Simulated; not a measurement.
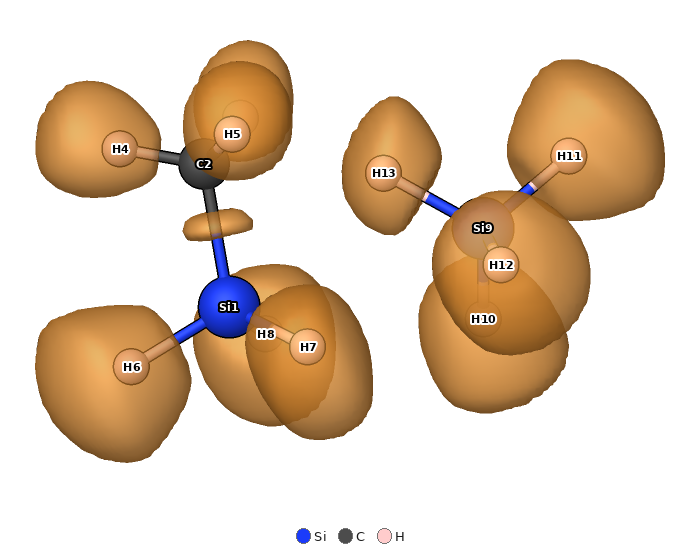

Figure 1: CH₆Si···SiH₄. Isosurface of the electron localisation function at 0.9 (orange), seen across its widest extent. Core shells and regions of very low density are left out.

Not at a stationary point (largest force 0.6 eV/Å).

All numbers below come from RKS BLYP-D4/6-31G* in the program.

Input

```
crystal:
  periodic: [false, false, false]
  atoms:
    - { symbol: Si, position_ang: [0.0, 0.0, 0.0] }
    - { symbol: C, position_ang: [0.0, 0.0, 2.22] }
    - { symbol: H, position_ang: [-0.9996, -0.3092, 2.5905] }
    - { symbol: H, position_ang: [0.7676, -0.7111, 2.5905] }
    - { symbol: H, position_ang: [0.232, 1.0203, 2.5905] }
    - { symbol: H, position_ang: [1.3768, 0.0, -0.4862] }
    - { symbol: H, position_ang: [-0.6877, 1.1914, -0.4862] }
    - { symbol: H, position_ang: [-0.6877, -1.1914, -0.4862] }
    - { symbol: Si, position_ang: [-2.3517, 0.4343, 0.7946] }
    - { symbol: H, position_ang: [-3.2865, -0.3701, 0.0131] }
    - { symbol: H, position_ang: [-2.4635, 0.0756, 2.2054] }
    - { symbol: H, position_ang: [-2.6695, 1.8493, 0.6263] }
    - { symbol: H, position_ang: [-1.2552, 0.2318, 1.9827] }
basis:
  gaussian: { orbitals: "6-31G*" }
hamiltonian:
  xc: blyp
  dispersion: d4
relax:
  f_tol: 0.15
  max_steps: 25
  restrain:
    - { distance: [0, 8], at: 3.42, k: 30.0 }
    - { distance: [12, 1], at: 2.31, k: 30.0 }
    - { distance: [0, 1], at: 1.87, k: 30.0 }
    - { distance: [12, 8], at: 1.46, k: 30.0 }
output:
  orbitals: {}
```

Launched as:

```sh
dft run input.yaml --threads 1 --pin off --max-ram 2048MiB --backend cpu --events-out ev --progress --plain --runs-dir out
```

The fields are those of the run's last geometry, not of the input's.

Question: Identify the bonds, lone pairs and shells in this picture.

Answer: The surface consists of one region between bonded C–Si atoms (shared pairs) and ten regions around hydrogen nuclei.

Values along some short contacts:
Si1···H13 (2.63 Å): the ELF dips to about 0.05 between them. C–Si (1.88 Å): the ELF peaks at about 0.95 between the atoms (a covalent bond).

Time and hardware: the BLYP-D4/6-31G* relaxation behind this (13 atoms in its input) took 52 s (wall time) on one thread of Arm Neoverse V1, with a peak memory of 0.12 GiB. The host was shared, so the time is rough. The program was a development build.
